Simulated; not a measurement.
SiH3OF: single-point calculation

System: SiH3OF, SMILES O[SiH2]F.
Method: MP2/def2-TZVPP, RHF.

The geometry was optimised with B3LYP/def2-SVP.

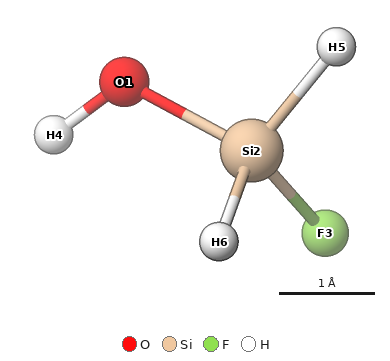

The structure (ball-and-stick view, seen at a tilt; atoms are numbered from 1 in the order of the input).

## Key numbers

| quantity | value |
| --- | --- |
| outcome | converged |
| total energy | −465.810134 hartree |
| SCF energy | −465.192068 hartree |
| MP2 energy | −465.810134 hartree |
| correlation energy | −0.618066 hartree |
| basis functions | 146 |
| SCF solution under orbital rotations | stable |
| hardware | 1 thread of Arm Neoverse V1, 24 GiB of memory available, shared host |
| wall time | 2.4 s |
| peak memory | 0.2 GiB |

## Input file
```yaml
crystal:
  periodic: [false, false, false]
  atoms:
    - {symbol: O, position_ang: [-0.860660, -0.199609, -0.944287]}
    - {symbol: Si, position_ang: [0.386395, -0.002052, 0.120592]}
    - {symbol: F, position_ang: [0.166754, -0.933671, 1.435238]}
    - {symbol: H, position_ang: [-1.733070, 0.131278, -0.699968]}
    - {symbol: H, position_ang: [1.607167, -0.455203, -0.578257]}
    - {symbol: H, position_ang: [0.475513, 1.395258, 0.620481]}
basis:
  gaussian:
    orbitals: def2-TZVPP
correlation:
  method: mp2
  frozen_orbitals: {F: 1, H: 0, O: 1, Si: 5}
```

Launch command:
```bash
dft run in.yaml --threads 1 --pin off --max-ram 3480MiB --events-out events.jsonl --progress --plain --runs-dir runs
```

## Log
```
Functional definition: HF
  name "HF"
  exchange = exact_x
  correlation = 0
882 factors; integrals over basis functions are off by at most 7.6e-4 eV
mean field evaluation 1: about -12655.3235 eV, gradient 4.1e1 eV
mean field evaluation 2: about -12655.4617 eV, gradient 4.2e1 eV
mean field evaluation 4: about -12658.4866 eV, gradient 2.3e0 eV
mean field evaluation 8: about -12658.5210 eV, gradient 2.0e-1 eV
mean field -12658.52105219 eV, -465.1920684141 hartree, gradient 2.2e-6 eV, S^2 0.000000; 0 other end points of the search recorded, 0 dependent functions left out
7 core orbitals not correlated: weight in the atoms' cores, before any rotation towards them, 1.000 or more for the frozen orbitals, at most 0.000 for the correlated occupied ones
reference -12658.52105219 eV, -465.1920684141 hartree; 10, 10 occupied and 129, 129 virtual orbitals, 882 factors
second order -16.81843471 eV of doubles, -0.00000000 eV of singles
Total energy: -12675.33948690 eV, -465.8101344899 hartree
```
